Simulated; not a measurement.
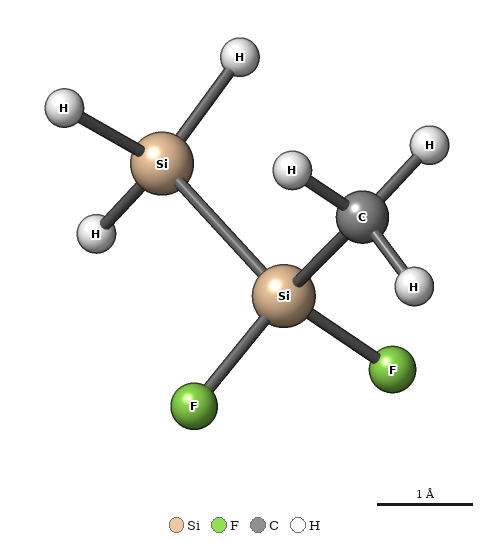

CH6F2Si2, before the relaxation. The picture is a ball-and-stick view, seen from a free direction.



Computed with RKS PBE0-D4/def2-TZVP.

The input:
```yaml
crystal:
  periodic: [false, false, false]
  atoms:
    - {symbol: Si, position_ang: [-0.415047, -0.043253, -0.882273]}
    - {symbol: Si, position_ang: [0.990757, -1.269556, 0.537151]}
    - {symbol: F, position_ang: [-1.045644, -1.043162, -1.958101]}
    - {symbol: F, position_ang: [-1.684203, 0.557837, -0.091517]}
    - {symbol: C, position_ang: [0.383730, 1.360580, -1.780789]}
    - {symbol: H, position_ang: [1.633796, -0.381487, 1.537245]}
    - {symbol: H, position_ang: [0.305903, -2.419156, 1.170016]}
    - {symbol: H, position_ang: [2.065755, -1.787616, -0.360505]}
    - {symbol: H, position_ang: [-0.337652, 1.851117, -2.439477]}
    - {symbol: H, position_ang: [1.218125, 1.002176, -2.388388]}
    - {symbol: H, position_ang: [0.769116, 2.101912, -1.076524]}
basis:
  gaussian: {orbitals: def2-TZVP}
hamiltonian: {xc: pbe0, dispersion: d4}
relax: {f_tol: 0.005, max_steps: 200}
```

Command:
```bash
dft run in.yaml --threads 4 --pin off --events-out ev --progress --plain --max-ram 41984MiB --backend cuda --devices 0, --max-vram 37GiB
```

Predict the outcome.

Answer. The largest move after the best rigid fit is that of H8, 0.11 Å. Largest moves by element: H 0.11 Å, F 0.10 Å, Si 0.04 Å, C 0.02 Å. Some distances before and after: Si1–F4 1.612 → 1.598 Å, Si2–H8 1.493 → 1.488 Å. Among the angles between lasting bonds that change: Si1–Si2–H8 104.4° → 109.5°, Si2–Si1–F4 111.7° → 108.4°, H6–Si2–H7 112.2° → 109.3°. The energy falls by 0.46 kcal/mol in 6 geometry steps. Largest force component: 0.56 eV/Å at the start, 0.0017 eV/Å at the end. The run took about 5 s of wall time on a shared GPU.

Step by step:

```tsv
step	E − E(0), kcal/mol	largest force component, eV/Å
0	0.00	0.5607
1	-0.34	0.2998
2	-0.44	0.1015
3	-0.46	0.0238
4	-0.46	0.0318
5	-0.46	0.0069
6	-0.46	0.0017
```

Final geometry:

```xyz
11

Si   -0.4019   -0.0413   -0.9007
Si    1.0091   -1.2770    0.5060
F    -1.0420   -1.0362   -1.9748
F    -1.6228    0.5131   -0.0318
C     0.3750    1.3743   -1.7972
H     1.5800   -0.3814    1.5477
H     0.2574   -2.3777    1.1623
H     2.1261   -1.8511   -0.2915
H    -0.3663    1.8776   -2.4235
H     1.1886    1.0266   -2.4382
H     0.7815    2.1026   -1.0915
```

After the run, drawn alike:

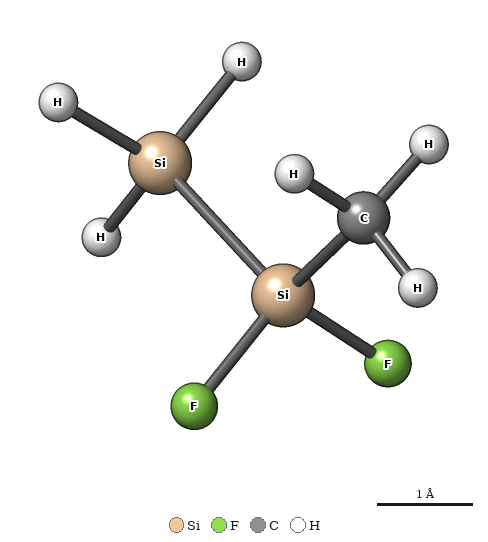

Hardware used: one NVIDIA H100 GPU, with 4 threads of AMD EPYC 7R13. The host and GPU were shared, and the program was a development build.
